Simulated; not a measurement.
# Ga2Hg: structure types compared, part 4 of 4

Which of 2 starting structures gives the lowest energy for Ga2Hg? Each is relaxed alike.

DFT PBE, scalar-relativistic, plane waves, PAW.

### Step 13. Ranking

What follows sums up all 4 parts.

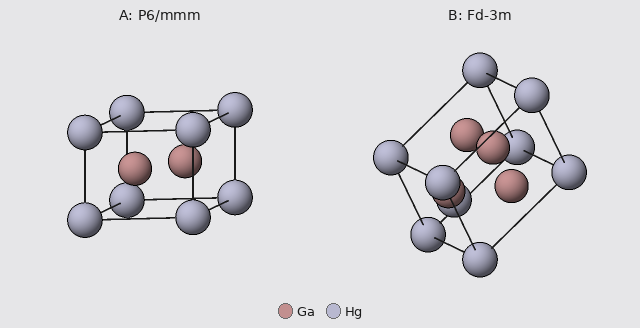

The relaxed structures, one cell each, at one scale.

Formation energies count from the elements, computed with the same settings in runs not shown here.

| candidate | start | space group at the end | atoms | volume (Å³/atom) | energy above the lowest (meV/atom) | gap on the mesh (eV) | formation energy (eV/atom) |
| --- | --- | --- | --- | --- | --- | --- | --- |
| A | ThCu2 type (P6/mmm, No. 191) | P6/mmm | 3 | 22.47 | 0.0 | 0.00 | +0.093 |
| B | cubic Laves (C15) type (Fd-3m, No. 227) | Fd-3m | 6 | 22.04 | 11.4 | 0.00 | +0.104 |

**Reading.** A (P6/mmm) is lowest, 11 meV/atom under B. Other structures, not tried here, may lie lower. The lowest formation energy here, +0.09 eV/atom, is positive, so the elements lie lower than the structures tried; another structure of the compound can lie lower. The runs treat Hg without spin-orbit coupling.

Time and hardware: 8 of the runs behind this (inputs of 3 to 6 atoms) took 2.5 to 93 s of wall time each (median 18 s), on one thread of Intel Xeon Platinum 8488C (Sapphire Rapids). The hosts were shared with other jobs. The program was a development build.
